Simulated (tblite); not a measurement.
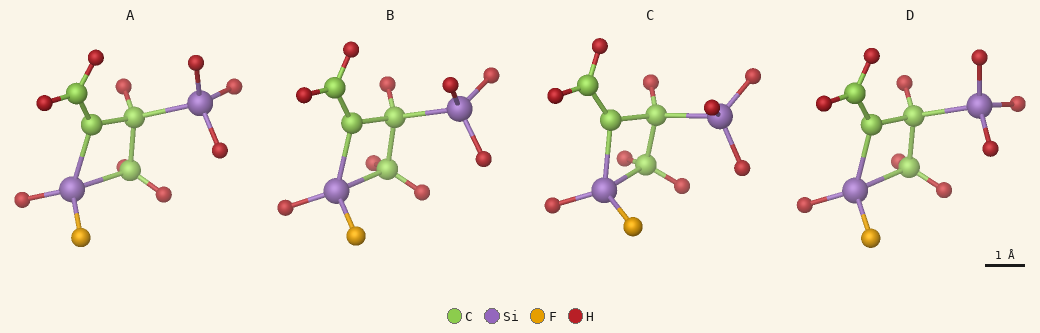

4 geometries from one relaxation of C₄H₉FSi₂, in shuffled order. Style: ball-and-stick. Shown at a tilt.

Theory: GFN2-xTB geometry optimisation, gas phase (tblite). 

### Order the frames from highest to lowest energy.

C, B, A, D. They are steps 0, 49, 69, 136, at +48.3 kJ/mol, +5.25 kJ/mol, +1.97 kJ/mol relative to the last. After 136 geometry steps the energy has fallen by 48.3 kJ/mol. An H atom moves most after the best rigid fit: 1.50 Å. Largest moves by element: H 1.50 Å, F 0.79 Å, C 0.41 Å, Si 0.35 Å. Near-neighbour distances that change, for instance: C–Si 1.836 → 1.905 Å, C–Si 1.859 → 1.908 Å, F–Si 1.666 → 1.620 Å, C–C 1.512 → 1.554 Å. Bond angles that change, for instance: F–Si–H 116.4° → 103.1°, C–Si–H 113.3° → 124.0°, C–Si–H 116.1° → 123.2°. Among other motions, torsion angles change about C–Si by about 55°. The run took 3 s on 1 thread of Intel(R) Xeon(R) Processor @ 2.70GHz, with other jobs on the host.
